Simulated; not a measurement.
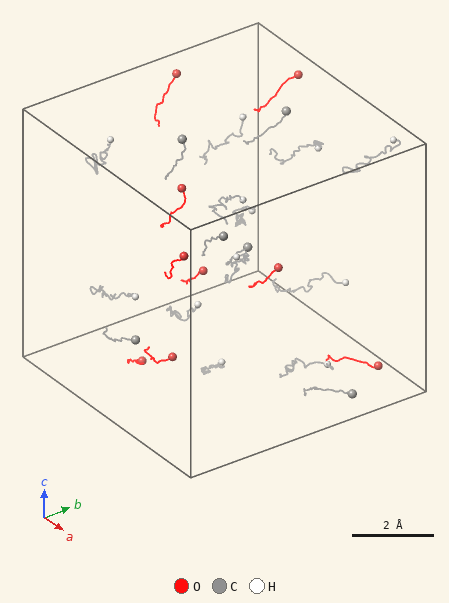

First-principles dynamics of a periodic cell with 3 H2CO + 3 HCOOH at 1.018 g/cm³, 140 fs long. It starts from the last geometry of an earlier run, with fresh velocities. Lines trace each atom's path, in the colour of its element; spheres stand at the starting positions. Seen from a free direction in the simulation cell.

Theory: DFT LDA, scalar-relativistic, plane waves, PAW. Set-up: plane-wave cutoff 420 eV; k-point mesh 1 × 1 × 1; Fermi-Dirac smearing 0.02 eV; low-accuracy preset; Langevin thermostat and barostat (NPT); set temperature 400 K; time step 0.5 fs; friction 0.05 per fs; target pressure 5 GPa.

Describe the motion.

Root-mean-square distances from the starting positions over the second half, with the common drift of all atoms taken out: H 0.51 Å, C 0.32 Å, O 0.29 Å. The heavy atoms stay within a fraction of a molecule's size of their starting places; so short a run doesn't tell a liquid from a solid. Bond changes: one H–O bond forms at about 116 fs. The mean temperature in the second half is 440 K (standard deviation 57 K). The potential energy still changes at the end, so equilibrium isn't shown. The potential energy in the second half lies on average 25.4 meV per atom above the first frame. The mean pressure there is 4.7 GPa. The volume ends −35.4 % from the start.

Limits of the set-up: the program's low-accuracy preset was used; the periodic images lie only 7.2 Å apart, so the values are limited by the cell's size.

The run took 7.7 min on 1 thread of Intel(R) Xeon(R) Platinum 8259CL CPU @ 2.50GHz (Skylake/Cascade Lake) (shared host), peak memory 0.47 GiB.
